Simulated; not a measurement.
# C4H6O (Cyclobutanone) at B3LYP/6-31G(d) (Cartesian functions)

What is the vertical singlet–triplet gap of C4H6O (Cyclobutanone) at B3LYP/6-31G* (Cartesian functions)? 

The results are computed with an electronic-structure code.

53 further runs of the same task are left out: 53 set aside as unsound or not needed. Runs told in other sessions of the task aren't counted.

## Step 1: The system as given

C4H6O has 11 atoms, charge 0, and is taken as a singlet. As SMILES, `O=C1CCC1`. The coordinates come from a PBE0-D4/def2-TZVP relaxation.

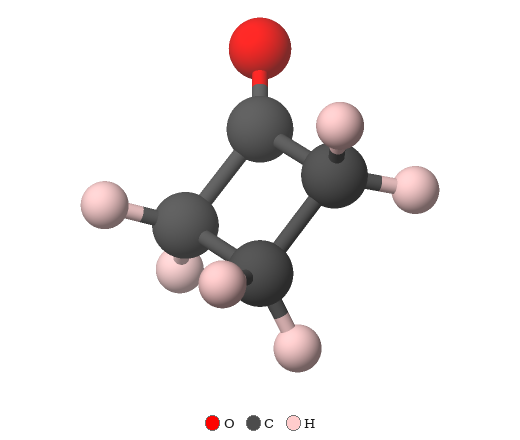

The structure, seen from a chosen angle (oxygen red, carbon dark grey, hydrogen pink).

## Step 2: A single-point energy at B3LYP/6-31G(d) (Cartesian functions)

File input.yaml:

```yaml
crystal:
  periodic: [false, false, false]
  atoms:
    - {symbol: O, position_ang: [-1.126370, 1.741670, -1.093030]}
    - {symbol: C, position_ang: [-0.553260, 0.855870, -0.537160]}
    - {symbol: C, position_ang: [0.070030, 0.708410, 0.847190]}
    - {symbol: C, position_ang: [0.474970, -0.735180, 0.461440]}
    - {symbol: C, position_ang: [-0.163630, -0.563250, -0.938330]}
    - {symbol: H, position_ang: [-0.651360, 0.806310, 1.661710]}
    - {symbol: H, position_ang: [0.889750, 1.406740, 1.031170]}
    - {symbol: H, position_ang: [1.550220, -0.907740, 0.443640]}
    - {symbol: H, position_ang: [0.009740, -1.507550, 1.072400]}
    - {symbol: H, position_ang: [0.520610, -0.601920, -1.789070]}
    - {symbol: H, position_ang: [-1.020700, -1.203350, -1.159980]}
basis:
  gaussian:
    orbitals: "6-31G*"
hamiltonian:
  xc: {name: B3LYP}
accuracy: high
output: {orbitals: {seedname: orbitals}}
```

Started as:

```
dft run input.yaml --threads 1 --pin off --max-ram 3480MiB --events-out events.jsonl --progress --plain --runs-dir runs
```

Output:

```text
Warning: RAYON_NUM_THREADS=1 ignored (pool sized by the plan → 1); use --threads N
Functional definition: B3LYP
  name "B3LYP"
  parameter a0 = 0.2
  parameter ax = 0.72
  parameter ac = 0.81
  exchange = (1 - a0 - ax)*slater_x + ax*b88_x + a0*exact_x
  correlation = (1 - ac)*vwn_rpa_c + ac*lyp_c
2070 factors; integrals over basis functions are off by at most 3.3e-9 eV
mean field evaluation 1: about -6285.2771 eV, gradient 5.6e1 eV
mean field evaluation 2: about -6280.7407 eV, gradient 7.5e1 eV
mean field evaluation 4: about -6291.8606 eV, gradient 3.3e0 eV
mean field evaluation 8: about -6292.0329 eV, gradient 3.1e-1 eV
mean field evaluation 16: about -6292.0331 eV, gradient 6.4e-6 eV
mean field -6292.03308430 eV, -231.2279509548 hartree, gradient 4.2e-9 eV, S^2 0.000000; 0 other end points of the search recorded, 0 dependent functions left out
reference -6292.03311525 eV, -231.2279520923 hartree; 19, 19 occupied and 68, 68 virtual orbitals, 2070 factors
Total energy: -6292.03311525 eV, -231.2279520923 hartree
```

Wall time 11 s (1 thread of Arm Neoverse V1, shared host); peak memory 0.29 GiB.

## Step 3: The triplet, same level

File molecule.yaml:

```yaml
crystal:
  periodic: [false, false, false]
  atoms:
    - {symbol: O, position_ang: [-1.126370, 1.741670, -1.093030]}
    - {symbol: C, position_ang: [-0.553260, 0.855870, -0.537160]}
    - {symbol: C, position_ang: [0.070030, 0.708410, 0.847190]}
    - {symbol: C, position_ang: [0.474970, -0.735180, 0.461440]}
    - {symbol: C, position_ang: [-0.163630, -0.563250, -0.938330]}
    - {symbol: H, position_ang: [-0.651360, 0.806310, 1.661710]}
    - {symbol: H, position_ang: [0.889750, 1.406740, 1.031170]}
    - {symbol: H, position_ang: [1.550220, -0.907740, 0.443640]}
    - {symbol: H, position_ang: [0.009740, -1.507550, 1.072400]}
    - {symbol: H, position_ang: [0.520610, -0.601920, -1.789070]}
    - {symbol: H, position_ang: [-1.020700, -1.203350, -1.159980]}
basis:
  gaussian:
    orbitals: "6-31G*"
hamiltonian:
  xc: {name: B3LYP}
accuracy: high
magnetization:
  spin_polarized: true
  initial_magnetization: 2
output: {orbitals: {seedname: orbitals}}
```

Started as:

```
dft run molecule.yaml --threads 1 --pin off --max-ram 3480MiB --events-out events.jsonl --progress --plain --runs-dir runs
```

Output:

```text
Warning: RAYON_NUM_THREADS=1 ignored (pool sized by the plan → 1); use --threads N
Functional definition: B3LYP
  name "B3LYP"
  parameter a0 = 0.2
  parameter ax = 0.72
  parameter ac = 0.81
  exchange = (1 - a0 - ax)*slater_x + ax*b88_x + a0*exact_x
  correlation = (1 - ac)*vwn_rpa_c + ac*lyp_c
2070 factors; integrals over basis functions are off by at most 3.3e-9 eV
mean field evaluation 1: about -6283.2664 eV, gradient 3.2e1 eV
mean field evaluation 2: about -6282.4912 eV, gradient 3.5e1 eV
mean field evaluation 4: about -6288.1196 eV, gradient 2.0e0 eV
mean field evaluation 8: about -6288.2945 eV, gradient 3.6e-1 eV
mean field evaluation 16: about -6288.2952 eV, gradient 1.2e-4 eV
mean field -6288.29517473 eV, -231.0905853117 hartree, gradient 5.5e-8 eV, S^2 2.005758; 0 other end points of the search recorded, 0 dependent functions left out
reference -6288.29520825 eV, -231.0905865437 hartree; 20, 18 occupied and 67, 69 virtual orbitals, 2070 factors
Total energy: -6288.29520825 eV, -231.0905865437 hartree
```

Run time: 20 s. Hardware: 1 thread of Arm Neoverse V1, shared host; peak memory 0.41 GiB.

## Step 4: What came out

Level: B3LYP/6-31G* (Cartesian functions).

| quantity | value |
| --- | --- |
| singlet: total energy | -231.22795 Eh |
| singlet: HOMO energy | -6.57 eV |
| singlet: LUMO energy | -0.50 eV |
| singlet: HOMO–LUMO gap | 6.07 eV |
| triplet: total energy | -231.09059 Eh |
| triplet: HOMO energy (highest over α and β) | -2.83 eV |
| triplet: ⟨S²⟩ | 2.006 |
| vertical energy of the triplet above the singlet | 3.738 eV |

What this shows: At this shape the triplet lies 3.74 eV (86 kcal/mol) above the singlet.
